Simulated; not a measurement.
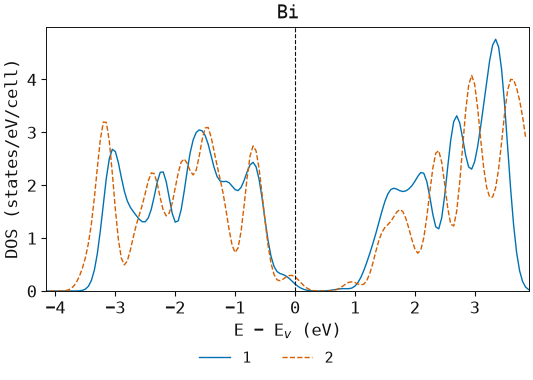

Total densities of states of Bi (slab), 2 atoms in the cell, buckled honeycomb monolayer type, uniaxial (x) strain +2.0%, by two methods on the same cell. The curves are built from the levels of the k mesh with Gaussians 0.3 eV wide, which also blur the band edges. Each is counted from its own valence-band top.

Which curve is which? The methods: HSE06, r2SCAN.

Answer. 1 is r2SCAN; 2 is HSE06. r2SCAN gives a gap of 0.78 eV and HSE06 gives a gap of 0.94 eV.

The meshes differ, so part of the difference in shape comes from the coarser one.

Settings. r2SCAN: DFT, r2SCAN, plane waves, PAW, no spin polarisation, 12×12×1 k mesh, 500 eV cutoff. HSE06: DFT, HSE06, plane waves, PAW, no spin polarisation, 6×6×1 k mesh, 420 eV cutoff.

Spin-orbit coupling is left out, which matters for Bi.

Cost: of two timed runs behind this (inputs of 2 atoms), the shorter took 23 s of wall time and the longer 35 s, on 2 threads of AMD EPYC 7R13 (Zen 3), plus one NVIDIA H100 GPU for one of the runs. The hosts were shared, and the program was a development build.
